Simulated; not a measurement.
# C4H14N2Si: molecular dynamics, part 2 of 2

Aim: follow the molecule's vibrations and see whether its bonds hold. The start is relaxed first. Runs: 150 steps of 1 fs under a Nosé-Hoover thermostat at 400 K; 150 steps of 0.5 fs at constant energy, with velocities drawn for 200 K. SMILES of the start: CN(C)[Si](C)(C)N.

RKS CAM-B3LYP-D4/STO-3G. Earlier steps stand in the parts before.

**7. Snapshots as a file**

Positions (Å) and forces (eV/Å):

```xyz
21
time_fs=30.0 T=332 dE=0.5625
Si    0.049   -0.073   -0.027   -1.129   -0.259   -0.012
N     0.116   -0.345    1.690    0.785    0.877    0.898
C    -1.070   -0.637    2.535   -0.799   -0.883   -1.566
H    -1.934   -1.012    1.909    0.898    0.346    0.670
H    -0.793   -1.426    3.241   -0.168   -0.264    0.431
H    -1.417    0.228    3.107   -0.158    0.456    0.178
C     1.054    0.512    2.493   -0.696    0.777   -1.554
H     1.148    0.074    3.471    0.007   -0.041    1.141
H     2.034    0.472    2.027    0.663    0.081   -0.343
H     0.758    1.614    2.546    0.130   -1.301    0.250
N     1.634    0.010   -0.763    0.711   -0.574   -1.217
H     1.791   -0.897   -1.279    0.302   -0.147    0.685
H     1.578    0.634   -1.610   -0.044    0.477    0.566
C    -0.689    1.596   -0.423   -1.807    0.364    0.331
H    -1.730    1.741   -0.039    0.830   -0.468   -0.196
H    -0.121    2.401    0.051    0.319   -0.029   -0.257
H    -0.769    1.777   -1.500    0.341    0.078    0.022
C    -0.884   -1.560   -0.692   -1.352   -1.276    1.563
H    -1.842   -1.754   -0.124    1.222    0.362   -0.305
H    -1.236   -1.475   -1.694   -0.018    0.454   -1.421
H    -0.331   -2.528   -0.644   -0.038    0.971    0.134
21
time_fs=60.0 T=391 dE=0.8688
Si    0.035   -0.068   -0.022   -1.851   -0.362    0.756
N     0.133   -0.295    1.732    0.386    0.988   -0.074
C    -1.150   -0.558    2.450   -0.062   -0.627   -0.176
H    -2.023   -0.701    1.754    0.851    0.429    0.442
H    -1.051   -1.507    2.988   -0.129   -0.434    0.343
H    -1.425    0.179    3.220    0.055    0.478   -0.216
C     1.217    0.424    2.506   -1.719    1.441   -0.366
H     1.475   -0.065    3.422    0.248   -1.347    1.039
H     2.092    0.415    1.858    0.462    0.383   -0.211
H     1.004    1.496    2.894   -0.034   -1.344   -1.341
N     1.548    0.033   -0.711    1.765   -0.051   -0.106
H     2.167   -0.789   -0.644    0.221    0.252   -0.434
H     1.676    0.593   -1.565    0.336   -0.178    0.060
C    -0.770    1.577   -0.477    0.826   -0.400   -0.451
H    -1.813    1.560   -0.103    0.582    0.773   -0.416
H    -0.127    2.389   -0.063   -1.057   -0.473    0.158
H    -0.698    1.717   -1.580   -0.686   -0.175    0.744
C    -0.870   -1.618   -0.709    1.005    1.522    1.509
H    -1.461   -2.021    0.154    0.218   -0.140   -1.583
H    -1.439   -1.232   -1.557   -0.589   -0.767    0.055
H    -0.075   -2.306   -1.060   -0.828    0.031    0.268
21
time_fs=90.0 T=407 dE=1.0327
Si    0.029   -0.061   -0.057    0.242    0.334    0.999
N     0.147   -0.272    1.665   -0.794    0.229   -0.843
C    -1.103   -0.408    2.444    1.417    0.383    1.669
H    -2.023   -0.509    1.877   -0.193   -0.184   -0.650
H    -0.942   -1.293    3.080   -0.784   -0.103    0.372
H    -1.206    0.479    3.126   -0.242   -0.545   -0.338
C     1.263    0.243    2.475   -1.197    2.149   -0.617
H     1.749   -0.584    2.986    0.285   -0.083    1.218
H     2.004    0.683    1.789    0.142   -0.045    0.029
H     0.876    1.126    3.121    1.030   -1.827   -0.318
N     1.694    0.024   -0.555   -0.508   -0.237   -0.205
H     2.363   -0.479    0.063   -0.095    0.356   -0.458
H     2.073    0.918   -0.906    0.140   -0.128    0.150
C    -0.948    1.449   -0.556   -0.453    2.384   -1.036
H    -2.001    1.494   -0.246    0.088   -0.971    0.339
H    -0.584    2.441   -0.116    0.147   -1.596   -1.199
H    -1.045    1.501   -1.690    0.675    0.315    1.540
C    -0.913   -1.520   -0.676   -2.513   -1.736   -3.020
H    -1.239   -2.317   -0.008    0.526    0.289    1.055
H    -1.936   -1.299   -1.202    2.462    0.230    0.884
H    -0.322   -2.096   -1.435   -0.376    0.787    0.427
21
time_fs=120.0 T=332 dE=1.2101
Si    0.036   -0.062   -0.058    0.711    0.541    0.137
N     0.070   -0.193    1.667    0.074   -0.351    1.720
C    -1.129   -0.308    2.546    1.708    0.946    1.837
H    -1.998   -0.743    2.103   -1.026   -0.440   -1.160
H    -0.882   -0.946    3.424   -0.042   -0.010   -0.366
H    -1.405    0.678    3.013   -0.040   -0.474   -0.586
C     1.301    0.089    2.458    0.860    1.314    0.662
H     1.943   -0.728    2.853   -0.444   -0.880   -1.042
H     1.969    0.732    1.824   -0.345   -0.394    0.811
H     1.135    0.602    3.449   -0.640    0.380   -1.243
N     1.782    0.104   -0.569   -0.657    0.121    0.134
H     2.414   -0.636   -0.187   -0.540   -0.632   -0.089
H     2.273    0.948   -0.169   -0.907    0.165   -0.324
C    -1.035    1.380   -0.648    1.222    1.084   -1.442
H    -2.077    1.224   -0.257    1.069    0.727   -0.468
H    -0.571    2.392   -0.424   -1.137   -1.277    0.485
H    -1.023    1.404   -1.786   -0.535   -0.503    1.507
C    -0.920   -1.536   -0.709   -1.469    0.842   -2.362
H    -0.734   -2.472   -0.161   -0.316    0.196   -0.270
H    -2.074   -1.278   -0.811    2.951   -0.859    0.716
H    -0.571   -1.627   -1.785   -0.494   -0.495    1.343
21
time_fs=150.0 T=386 dE=1.3150
Si   -0.023   -0.057   -0.003    1.684   -0.250    0.961
N     0.052   -0.021    1.750    1.031   -0.844    1.019
C    -1.204   -0.246    2.542    1.407    1.149    0.235
H    -1.943   -0.853    2.027   -0.206   -0.737   -0.354
H    -0.926   -0.707    3.511   -0.498    0.132   -0.245
H    -1.704    0.733    2.712   -0.011   -0.218    0.435
C     1.389   -0.059    2.569   -1.229    1.048   -4.938
H     1.892   -1.072    2.561   -0.612    0.893    0.842
H     2.048    0.655    1.965   -0.365   -1.165    0.970
H     1.178    0.467    3.479    0.161   -0.356    1.616
N     1.571    0.107   -0.681   -1.326   -0.668    0.009
H     2.070   -0.745   -0.958    0.446   -0.046    0.091
H     2.184    0.853   -0.371    0.690    0.458    0.170
C    -0.910    1.383   -0.676   -3.038    0.682    0.722
H    -1.992    1.535   -0.284    2.082   -0.589   -0.882
H    -0.379    2.293   -0.355   -0.006   -0.051   -0.987
H    -0.957    1.169   -1.769    0.104    1.165    0.674
C    -0.713   -1.599   -0.765    0.982   -1.052    0.042
H     0.077   -2.434   -0.679   -1.795    1.227   -0.015
H    -1.701   -1.896   -0.277    1.438    0.195   -1.452
H    -0.726   -1.299   -1.853   -0.938   -0.975    1.088
```

Reading of run 1. Against a set 400 K the second half averages 421 K with a spread of 74 K. The conserved energy strays from its start by at most 1.87 meV/atom, 4.4 % of the mean kinetic energy, fair for a step of 1 fs. The bonding pattern survives the run.

**8. Run 2**

150 steps of 0.5 fs at constant energy, with velocities drawn for 200 K, starting from the last frame of an earlier run, with new velocities.

File input.yaml:

```yaml
crystal:
  periodic: [false, false, false]
  atoms:
    - { symbol: Si, position_ang: [-0.022593, -0.057045, -0.002518] }
    - { symbol: "N", position_ang: [0.051956, -0.021458, 1.749825] }
    - { symbol: C, position_ang: [-1.204011, -0.245887, 2.542234] }
    - { symbol: H, position_ang: [-1.943161, -0.853127, 2.026884] }
    - { symbol: H, position_ang: [-0.925717, -0.707129, 3.511519] }
    - { symbol: H, position_ang: [-1.703454, 0.732916, 2.711635] }
    - { symbol: C, position_ang: [1.388717, -0.058638, 2.568784] }
    - { symbol: H, position_ang: [1.891786, -1.071598, 2.560584] }
    - { symbol: H, position_ang: [2.048178, 0.654856, 1.964786] }
    - { symbol: H, position_ang: [1.178296, 0.466826, 3.479533] }
    - { symbol: "N", position_ang: [1.570868, 0.106751, -0.681392] }
    - { symbol: H, position_ang: [2.06972, -0.744902, -0.957917] }
    - { symbol: H, position_ang: [2.183664, 0.852955, -0.371262] }
    - { symbol: C, position_ang: [-0.910536, 1.383539, -0.676053] }
    - { symbol: H, position_ang: [-1.992245, 1.535301, -0.283747] }
    - { symbol: H, position_ang: [-0.379362, 2.292729, -0.3553] }
    - { symbol: H, position_ang: [-0.957157, 1.168949, -1.768693] }
    - { symbol: C, position_ang: [-0.71295, -1.598911, -0.7653] }
    - { symbol: H, position_ang: [0.07743, -2.434221, -0.678956] }
    - { symbol: H, position_ang: [-1.700881, -1.895675, -0.277027] }
    - { symbol: H, position_ang: [-0.725627, -1.298845, -1.852736] }
basis:
  gaussian: { orbitals: STO-3G }
hamiltonian:
  xc: cam_b3lyp
  dispersion: d4
md:
  timestep: 0.5
  n_steps: 150
  ensemble: nve
  temperature: 200.0
  initial_velocities: maxwell_boltzmann
  seed: 142293
```

Launch:

```sh
dft run input.yaml --threads 1 --pin off --max-ram 2048MiB --backend cpu --events-out ev --progress --plain --runs-dir out
```

Output, shortened:

```text
Warning: RAYON_NUM_THREADS=1 ignored (pool sized by the plan → 1); use --threads N
[...]
Functional definition: CAM-B3LYP
[...]
782 factors; integrals over basis functions are off by at most 1.4e-5 eV
339 factors; integrals over basis functions are off by at most 5.7e-7 eV
[...]
mean field -15047.54212118 eV, -552.9869733629 hartree, gradient 1.4e-5 eV, S^2 0.000000; 0 other end points of the search recorded, 0 dependent functions left out
[...]
reference -15047.54224684 eV, -552.9869779808 hartree; 33, 33 occupied and 20, 20 virtual orbitals, 782 factors
md step     0: t =     0.00 fs  T =   200.0 K  F+E_penalty+E_count = -15047.99038460 eV  E_kin = 0.491188 eV  conserved = -15047.49919660 eV  (23 SCF iters)
[...]
md step    18: t =     9.00 fs  T =   239.2 K  F+E_penalty+E_count = -15048.08567143 eV  E_kin = 0.587512 eV  conserved = -15047.49815925 eV  (23 SCF iters, 3 dispersion substeps)
[...]
md step    36: t =    18.00 fs  T =   303.9 K  F+E_penalty+E_count = -15048.24669601 eV  E_kin = 0.746372 eV  conserved = -15047.50032411 eV  (23 SCF iters, 3 dispersion substeps)
[...]
md step    54: t =    27.00 fs  T =   413.3 K  F+E_penalty+E_count = -15048.52047771 eV  E_kin = 1.015092 eV  conserved = -15047.50538545 eV  (23 SCF iters, 3 dispersion substeps)
[...]
md step    72: t =    36.00 fs  T =   497.9 K  F+E_penalty+E_count = -15048.73018436 eV  E_kin = 1.222851 eV  conserved = -15047.50733380 eV  (23 SCF iters, 3 dispersion substeps)
md step    73: t =    36.50 fs  T =   489.6 K  F+E_penalty+E_count = -15048.70940302 eV  E_kin = 1.202548 eV  conserved = -15047.50685492 eV  (26 SCF iters, 3 dispersion substeps)
```

**9. More of the same log: dynamics from the last frame of an earlier run**

The log, continued, shortened:

```text
md step    74: t =    37.00 fs  T =   454.3 K  F+E_penalty+E_count = -15048.62037884 eV  E_kin = 1.115681 eV  conserved = -15047.50469825 eV  (26 SCF iters, 3 dispersion substeps)
[...]
md step    93: t =    46.50 fs  T =   403.3 K  F+E_penalty+E_count = -15048.49644746 eV  E_kin = 0.990469 eV  conserved = -15047.50597858 eV  (25 SCF iters, 3 dispersion substeps)
[...]
md step   112: t =    56.00 fs  T =   433.7 K  F+E_penalty+E_count = -15048.57185065 eV  E_kin = 1.065158 eV  conserved = -15047.50669250 eV  (25 SCF iters, 3 dispersion substeps)
[...]
md step   131: t =    65.50 fs  T =   383.3 K  F+E_penalty+E_count = -15048.44677021 eV  E_kin = 0.941439 eV  conserved = -15047.50533157 eV  (25 SCF iters, 3 dispersion substeps)
[...]
Atom 11 at     2.277844    -0.707160    -0.724670 Å, force    -0.599419     0.812957     0.058132 eV/Å
Atom 12 at     1.721171     0.689095    -1.485335 Å, force     0.121000    -0.238897     0.157945 eV/Å
Atom 13 at    -0.971331     1.415829    -0.494540 Å, force    -0.395047    -0.862283     1.813831 eV/Å
Atom 14 at    -1.852808     1.480335     0.147100 Å, force    -0.346631    -0.428022    -0.240382 eV/Å
Atom 15 at    -0.469852     2.307674    -0.230036 Å, force     1.246156     1.365391    -0.026174 eV/Å
Atom 16 at    -1.284910     1.471964    -1.502030 Å, force    -0.374082    -0.043782    -1.535883 eV/Å
Atom 17 at    -0.811277    -1.616298    -0.702530 Å, force    -0.106646     0.993720     0.336440 eV/Å
Atom 18 at    -0.426509    -2.493892    -0.289158 Å, force     1.208371    -1.805549     1.378961 eV/Å
Atom 19 at    -1.857916    -1.675556    -0.467228 Å, force    -0.853896     0.493616     0.143873 eV/Å
Atom 20 at    -0.717434    -1.806528    -1.740806 Å, force     0.114898     0.496851    -1.677651 eV/Å
Dipole moment:    -0.091046    -0.127094    -0.246226 e Å
```

Run time: 18 min. Hardware: 1 thread of Arm Neoverse V1, shared host; peak memory 0.17 GiB.

**10. Frames and traces**

One step in 8; energies are changes from step 0:

```
time (fs)  T (K)  potential energy change (meV/atom)  total energy change (meV/atom)
      0.0    200                                 0.0                            0.00
      4.0    346                               -17.1                           -0.05
      8.0    312                               -13.1                           -0.08
     12.0    367                               -19.8                           -0.29
     16.0    436                               -28.0                           -0.35
     20.0    284                                -9.9                           -0.07
     24.0    334                               -15.7                           -0.01
     28.0    310                               -12.9                           -0.04
     32.0    425                               -26.6                           -0.30
     36.0    498                               -35.2                           -0.39
     40.0    350                               -17.6                           -0.10
     44.0    329                               -15.1                            0.00
     48.0    302                               -12.0                           -0.03
     52.0    471                               -32.0                           -0.33
     56.0    434                               -27.7                           -0.36
     60.0    350                               -17.6                           -0.11
     64.0    341                               -16.5                            0.00
     68.0    279                                -9.3                           -0.02
     72.0    453                               -30.0                           -0.33
     75.0    360                               -18.9                           -0.20
```

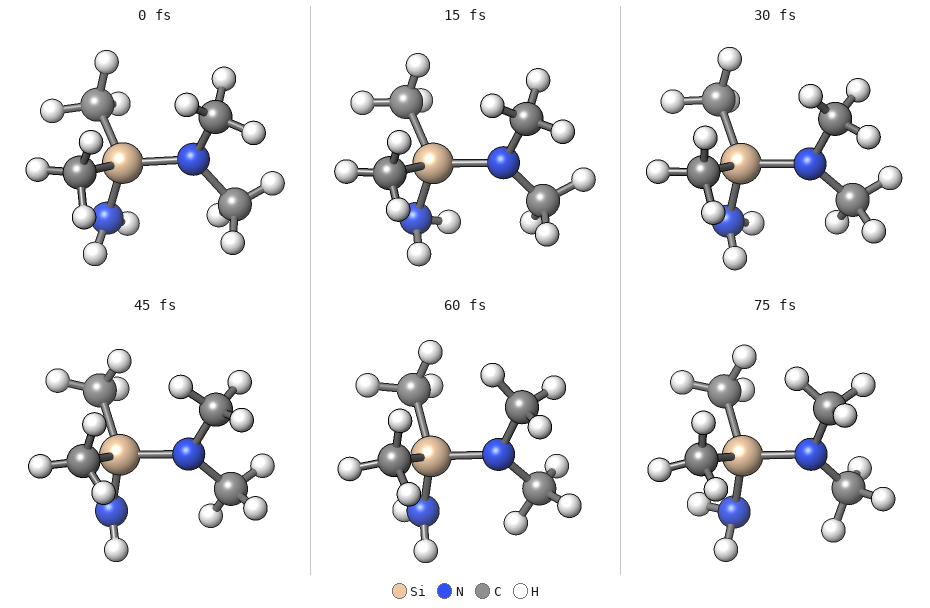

The system at six times, viewed from a chosen angle. Sticks join atoms within a bonding distance in each frame.

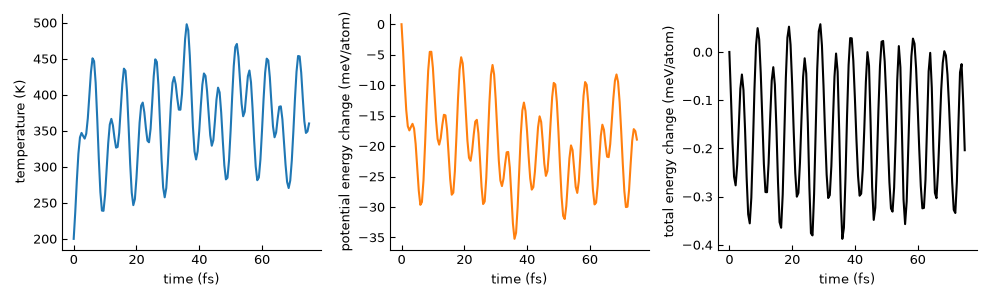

Time series of the run, each on its own scale.

**11. Snapshots as a file**

Positions (Å) and forces (eV/Å):

```xyz
21
time_fs=15.0 T=380 dE=-0.4458
Si   -0.005   -0.046    0.002   -0.465    0.181   -1.366
N     0.091   -0.127    1.759   -0.941    0.780   -1.420
C    -1.134   -0.225    2.556   -1.733   -0.226   -1.212
H    -1.878   -0.762    1.895    0.437    0.088    1.091
H    -0.990   -0.757    3.507    0.054   -0.329   -0.113
H    -1.656    0.730    2.807    0.606    0.081   -0.043
C     1.306   -0.021    2.534   -0.086   -0.250    1.597
H     1.691   -1.025    2.698    0.340   -0.761    0.996
H     2.142    0.456    2.054    0.480    1.183   -0.805
H     1.092    0.496    3.514    0.506   -0.554   -0.849
N     1.597    0.138   -0.724    0.145   -0.834    0.684
H     2.068   -0.809   -0.599    0.139    0.716   -0.110
H     2.119    0.771   -0.069    0.487    0.016   -0.221
C    -0.961    1.433   -0.703    2.131   -0.463    0.319
H    -1.899    1.542   -0.265   -2.437    0.147    0.877
H    -0.448    2.370   -0.542    0.528    0.388    0.432
H    -1.062    1.387   -1.772   -0.219   -0.584   -0.716
C    -0.716   -1.630   -0.759   -1.226    2.736    0.637
H    -0.130   -2.441   -0.541    2.160   -2.667    0.750
H    -1.675   -1.844   -0.332   -0.960   -0.125    0.335
H    -0.847   -1.610   -1.823    0.054    0.476   -0.865
21
time_fs=30.0 T=304 dE=-0.2575
Si    0.006   -0.028   -0.055    0.593    0.099    0.573
N     0.077   -0.194    1.684   -0.279   -0.115    0.367
C    -1.141   -0.228    2.522    0.984   -0.117    1.710
H    -2.061   -0.642    2.115   -0.164   -0.012   -0.928
H    -0.902   -0.849    3.397   -0.140   -0.468    0.054
H    -1.349    0.740    3.005   -0.359    0.517   -0.424
C     1.273   -0.028    2.528    1.924    0.509    0.529
H     1.712   -0.906    3.100   -0.679   -0.202   -1.481
H     2.122    0.441    1.934   -0.976   -0.657    0.660
H     1.105    0.614    3.411   -0.471    0.835   -0.457
N     1.667    0.123   -0.674   -0.290    0.714    0.308
H     2.245   -0.720   -0.492   -0.005   -0.248    0.038
H     2.229    0.926   -0.267   -0.719   -0.576   -0.329
C    -1.012    1.461   -0.636   -0.215    0.458   -1.644
H    -2.064    1.547   -0.194    1.923    0.098   -0.546
H    -0.425    2.418   -0.625   -0.797   -0.744    1.063
H    -1.110    1.362   -1.755   -0.441   -0.411    1.130
C    -0.737   -1.629   -0.666    0.034   -2.613   -1.599
H    -0.123   -2.609   -0.392   -1.448    2.722   -0.676
H    -1.803   -1.838   -0.409    0.882    0.451    0.614
H    -0.821   -1.574   -1.790    0.642   -0.242    1.037
21
time_fs=45.0 T=363 dE=-0.4039
Si    0.040   -0.019   -0.091   -0.080   -0.611    0.219
N     0.054   -0.241    1.661    0.860    0.268    1.228
C    -1.126   -0.245    2.542   -1.393    0.095   -1.479
H    -1.947   -0.435    1.822   -0.464    0.344    0.681
H    -1.229   -1.060    3.308    0.816    0.474   -0.347
H    -1.282    0.754    3.033   -0.057   -0.677   -0.052
C     1.265    0.015    2.482   -0.781    0.192   -0.115
H     1.401   -0.821    3.181    0.806   -0.569   -0.327
H     2.096    0.239    1.807    0.522   -0.491    0.163
H     1.162    0.859    3.180   -0.279    0.686   -0.215
N     1.656    0.108   -0.586    0.008    0.930   -0.389
H     2.361   -0.607   -0.494    0.417   -1.053    0.145
H     2.121    1.005   -0.736   -0.086    0.416   -0.080
C    -0.998    1.429   -0.606    0.505   -1.456    1.147
H    -1.842    1.306    0.040   -1.042    0.517    0.608
H    -0.499    2.333   -0.371    0.402    1.491    0.115
H    -1.374    1.419   -1.596   -0.080   -0.011   -1.453
C    -0.751   -1.605   -0.664   -1.506    3.510   -0.135
H    -0.202   -2.290   -0.163    1.933   -3.491    1.508
H    -1.740   -1.590   -0.225   -0.524   -0.348   -0.136
H    -0.802   -1.784   -1.711    0.023   -0.216   -1.086
21
time_fs=60.0 T=350 dE=-0.3703
Si    0.071   -0.049   -0.063   -0.889   -0.097    1.179
N     0.059   -0.247    1.658   -0.143    0.506   -0.110
C    -1.206   -0.247    2.456    1.180   -0.208   -0.835
H    -2.152   -0.213    1.875    0.653   -0.189   -0.105
H    -1.125   -1.174    3.011   -0.917   -0.626    0.967
H    -1.212    0.591    3.148   -0.166    0.539    0.594
C     1.276    0.062    2.433   -0.211   -0.375   -0.229
H     1.403   -0.700    3.265   -0.062    1.390   -0.372
H     2.111   -0.076    1.724    0.100    0.084    0.234
H     1.298    1.150    2.727    0.141   -0.963    0.706
N     1.691    0.152   -0.556    0.640   -0.472   -0.175
H     2.378   -0.626   -0.506   -0.464    0.330   -0.100
H     2.033    0.894   -1.177   -0.146    0.146   -0.022
C    -1.007    1.428   -0.505   -0.428    1.285   -0.845
H    -1.962    1.530    0.058    0.651   -0.837   -0.175
H    -0.518    2.433   -0.284   -0.293   -1.529   -1.003
H    -1.312    1.298   -1.589    0.525    0.883    1.210
C    -0.778   -1.612   -0.633    0.753   -2.675   -0.783
H    -0.362   -2.638   -0.208   -0.745    2.874   -0.849
H    -1.842   -1.573   -0.320    0.479   -0.038   -0.557
H    -0.679   -1.694   -1.758   -0.657   -0.032    1.268
21
time_fs=75.0 T=360 dE=-0.3976
Si    0.036   -0.085   -0.013    0.804    0.148   -0.894
N     0.075   -0.223    1.715    0.060   -1.109   -1.782
C    -1.198   -0.285    2.412   -0.713    1.156    1.805
H    -1.958   -0.031    1.674   -0.730   -0.509   -0.262
H    -1.495   -1.237    2.958    0.642    0.707   -0.728
H    -1.304    0.564    3.152    0.300   -0.842   -0.235
C     1.296    0.121    2.404    1.338   -1.118    0.334
H     1.369   -0.442    3.329   -0.465    0.427    1.270
H     2.226   -0.271    1.919   -0.814    0.713   -0.663
H     1.375    1.202    2.527    0.502    0.514    0.644
N     1.751    0.207   -0.549   -0.938   -0.869    0.102
H     2.278   -0.707   -0.725   -0.599    0.813    0.058
H     1.721    0.689   -1.485    0.121   -0.239    0.158
C    -0.971    1.416   -0.494   -0.395   -0.862    1.814
H    -1.853    1.480    0.147   -0.347   -0.428   -0.240
H    -0.470    2.308   -0.230    1.246    1.365   -0.026
H    -1.285    1.472   -1.502   -0.374   -0.044   -1.536
C    -0.811   -1.616   -0.703   -0.107    0.994    0.336
H    -0.426   -2.494   -0.289    1.208   -1.806    1.379
H    -1.858   -1.676   -0.467   -0.854    0.494    0.144
H    -0.717   -1.806   -1.741    0.115    0.497   -1.678
```

Reading of run 2. The temperature starts at 200 K and averages 371 K in the second half, where it ranges from 271 to 471 K; the start was no minimum (force components up to 4.9 eV/Å), and the potential energy that it sheds (20 meV/atom) turns into motion, which in so few atoms is no thermal temperature. The total energy strays from its start by at most 0.39 meV/atom, 0.9 % of the mean kinetic energy, so a step of 0.5 fs is short enough over this time. The bonds all hold.

**12. Results**

The summary covers parts 1 to 2.

```
                                     quantity                                    value
                      relaxation of the start                 19 moves, 0.688 eV lower
                                run 1: length                        150 steps of 1 fs
      run 1: temperature, first and last step                            400 and 386 K
              run 1: temperature, second half            mean 421 K, from 277 to 545 K
         run 1: potential energy, second half  +49 meV/atom from this run's first step
run 1: largest change of the conserved energy                            1.87 meV/atom
                run 1: bonds formed or broken                                        0
                                run 2: length                      150 steps of 0.5 fs
      run 2: temperature, first and last step                            200 and 360 K
              run 2: temperature, second half            mean 371 K, from 271 to 471 K
         run 2: potential energy, second half  -20 meV/atom from this run's first step
    run 2: largest change of the total energy                            0.39 meV/atom
                run 2: bonds formed or broken                                        0
```

**Reading.** Mean temperatures of the second halves: 421 K, 371 K. No bond formed or broke in any run. A run of 75 fs with 21 atoms shows the motion but fixes no equilibrium value. The nuclei move classically, without zero-point motion, which matters most for hydrogen. The basis is very small, so the numbers are rough.
